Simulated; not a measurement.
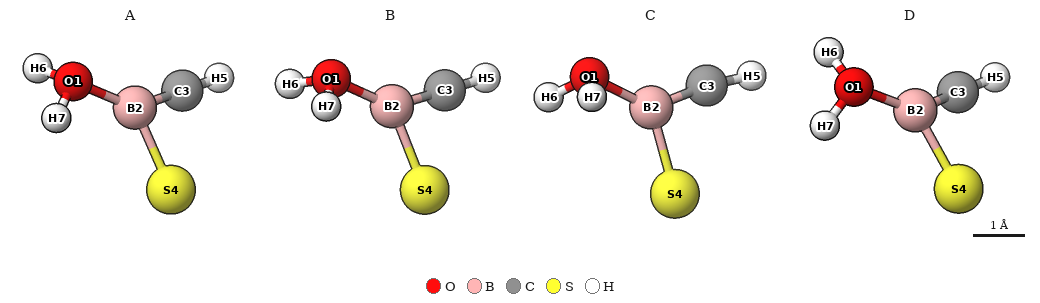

4 geometries from one relaxation of CH3BOS, in shuffled order. A ball-and-stick model, seen at a tilt.

It is one of the separated reactants of a reaction.

Method: RKS PBE0-D4/def2-TZVP. Set-up: force threshold 0.005 eV/Å; at most 200 steps.

Put them in the order of the run, from the start to the converged end.

Answer. C, B, A, D. They are steps 0, 7, 11, 20, at +15.3 kJ/mol, +7.23 kJ/mol, +3.75 kJ/mol relative to the last. The energy falls by 15.3 kJ/mol in 16 accepted moves (20 points after the start). The largest force component goes from 0.83 to 0.0026 eV/Å. The line search rejected the trial steps at points 4, 8, 13, 15 of the run. H6 moves most after the best rigid fit: 0.98 Å. By element the largest moves are H 0.98 Å, S 0.57 Å, O 0.29 Å, C 0.24 Å, B 0.22 Å. Among the contacts that change: O1–B2 1.568 → 1.514 Å, B2–C3 1.380 → 1.358 Å, C3–H5 1.087 → 1.069 Å, O1–H6 0.987 → 0.970 Å. Among the angles between lasting bonds that change: C3–B2–S4 91.3° → 83.2°, H6–O1–H7 104.4° → 110.6°, B2–O1–H6 105.8° → 111.9°. Groups turn about O1–B2 by about 90°. Cost: 59 s on 2 threads of Arm Neoverse V2 (shared host).
